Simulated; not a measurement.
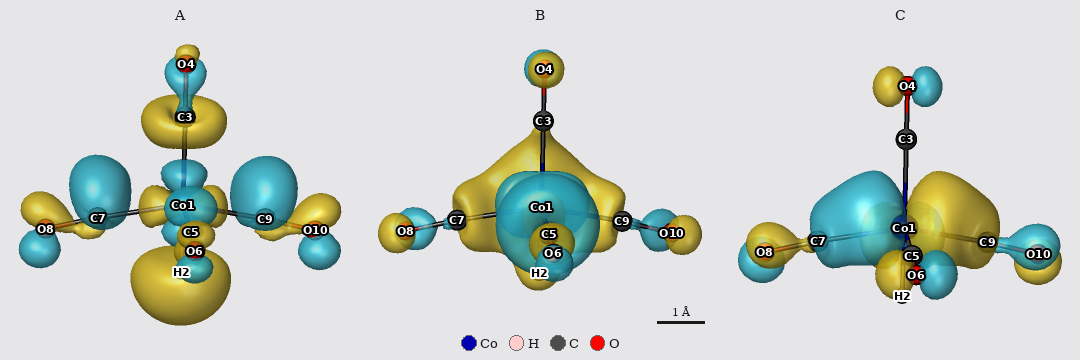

C4HCoO4 (CoH(CO)4) (charge +1, doublet). Three frontier orbitals at ±0.1 Å⁻³ᐟ² (yellow and cyan are the two phases), in no order.

Geometry: r2SCAN-D4/def2-SVP.

Theory: UKS PBE0-D4/def2-TZVP.

The calculation's input:

```
crystal:
  periodic: [false, false, false]
  atoms:
    - {symbol: Co, position_ang: [-0.293662, -0.000561, 0.050755]}
    - {symbol: H, position_ang: [-0.588159, 0.002105, 1.499296]}
    - {symbol: C, position_ang: [-0.164488, -0.004587, -1.817847]}
    - {symbol: O, position_ang: [-0.081705, -0.007077, -2.944667]}
    - {symbol: C, position_ang: [1.541647, 0.004668, 0.448059]}
    - {symbol: O, position_ang: [2.632560, 0.007908, 0.744117]}
    - {symbol: C, position_ang: [-0.657955, 1.773342, 0.370990]}
    - {symbol: O, position_ang: [-0.875920, 2.852545, 0.628475]}
    - {symbol: C, position_ang: [-0.649684, -1.774667, 0.379186]}
    - {symbol: O, position_ang: [-0.862624, -2.853674, 0.641649]}
basis:
  gaussian: {orbitals: def2-TZVP, initial_orbitals: start.molden}
total_charge: 1
magnetization: {spin_polarized: true, initial_magnetization: 1}
hamiltonian: {xc: pbe0, dispersion: d4}
scf: {omitted_lower_state_checks: [starts]}
output: {orbitals: {seedname: orbitals}}
```

Run with:

```sh
dft run in.yaml --threads 4 --pin off --events-out ev --progress --plain --max-ram 8704MiB
```

Which picture is the HOMO−1, the HOMO and the LUMO? All are α orbitals.

Answer. C is the HOMO−1 (α) (−14.87 eV). It lies mainly on Co1 (about 70 %). B is the HOMO (α) (−13.80 eV). Its weight (Hirshfeld) is mainly on Co1 (about 55 %), C5 (about 15 %), C7 (about 5 %) and C9 (about 5 %). A is the LUMO (α) (−7.12 eV). By Hirshfeld shares it lies mainly on Co1 (about 35 %), H2 (about 15 %), C7 (about 10 %), C9 (about 10 %) and C3 (about 10 %).

What is the gap between the highest occupied and lowest empty α orbitals?

Answer. 6.68 eV between the orbital energies.

Timing: the PBE0-D4/def2-TZVP single point behind this (10 atoms in its input) took 20 s of wall time on 4 threads of Arm Neoverse V2. The host was shared with other jobs. The program was a development build.
